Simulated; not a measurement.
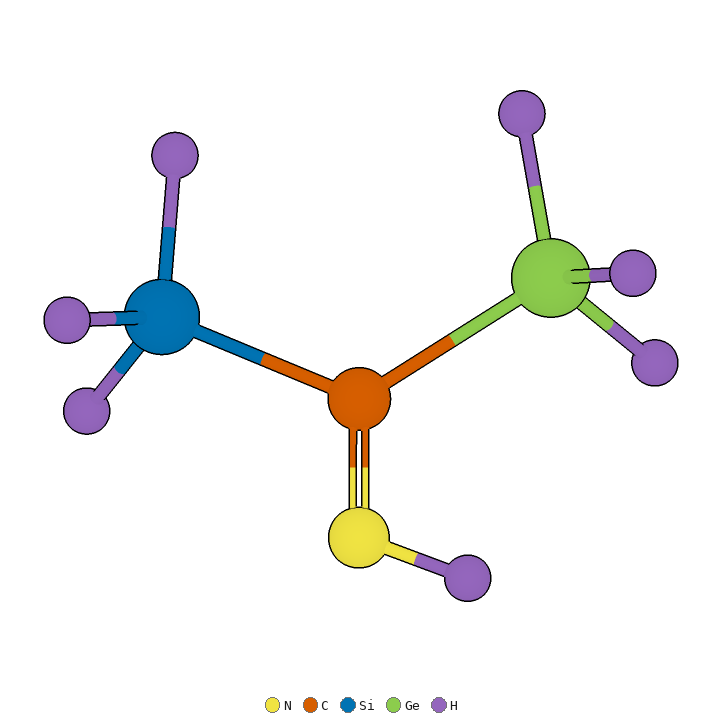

(Drawn from a calculation with the program.)

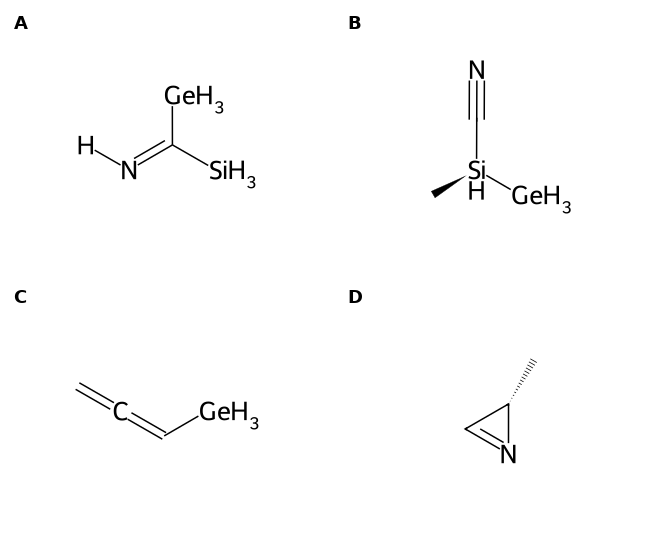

> Which structural formula matches the 3D model?

A, `[H]/N=[C](/[SiH3])[GeH3]`.

Timing: 4 timed runs behind this (inputs of 9 to 12 atoms) took 9 to 30 s of wall time each, on 2 to 4 threads of various Arm Neoverse and Intel Xeon processors. The hosts were shared, so the times are rough. The program was a development build.
